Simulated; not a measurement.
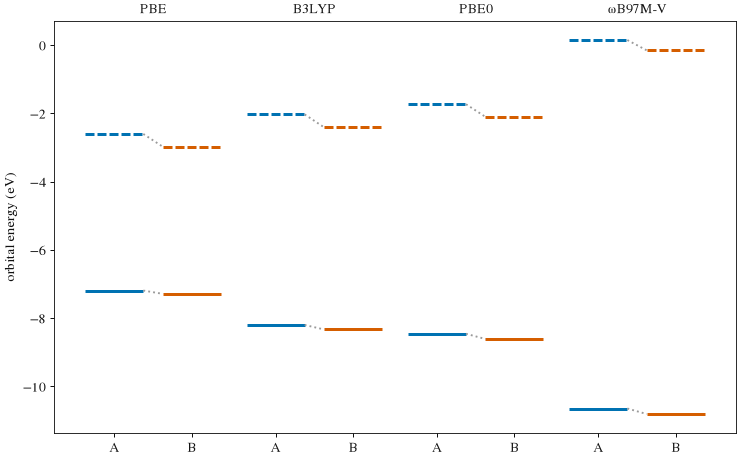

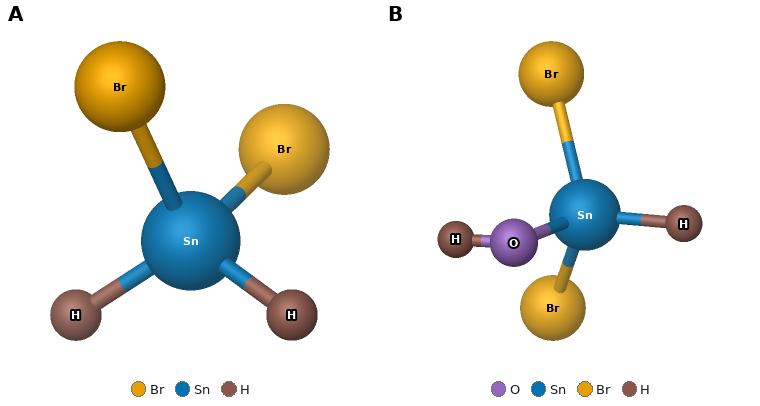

One change: A, SnH₂Br₂ (SMILES [Br][SnH2][Br]), becomes B, SnH₂OBr₂ (SMILES [OH][SnH]([Br])[Br]). H on Sn is replaced by OH. HOMO (solid) and LUMO (dashed) computed in def2-TZVPP at PBE0-D4/def2-TZVP geometries, both minima by their frequencies, gas phase. Empty levels above zero depend strongly on the basis.

Question: What does the change do to HOMO and LUMO?

Answer: PBE: the HOMO falls by 0.10 eV, the LUMO falls by 0.37 eV, and the separation goes from 4.59 to 4.31 eV. B3LYP: the HOMO falls by 0.13 eV, the LUMO falls by 0.38 eV, and the separation goes from 6.17 to 5.92 eV. PBE0: the HOMO falls by 0.15 eV, the LUMO falls by 0.37 eV, and the separation goes from 6.73 to 6.51 eV. ωB97M-V: the HOMO falls by 0.16 eV, the LUMO falls by 0.30 eV, and the separation goes from 10.80 to 10.66 eV.

Question: Do the functionals agree on the effect?

Answer: They agree on the direction for both levels; the HOMO shift lies between −0.16 and −0.10 eV and the LUMO shift between −0.38 and −0.30 eV, while the separations themselves differ by up to 6.3 eV between functionals.

Known limits of this run: core potentials past krypton; spin-orbit coupling is left out, and with Sn it can shift these values.
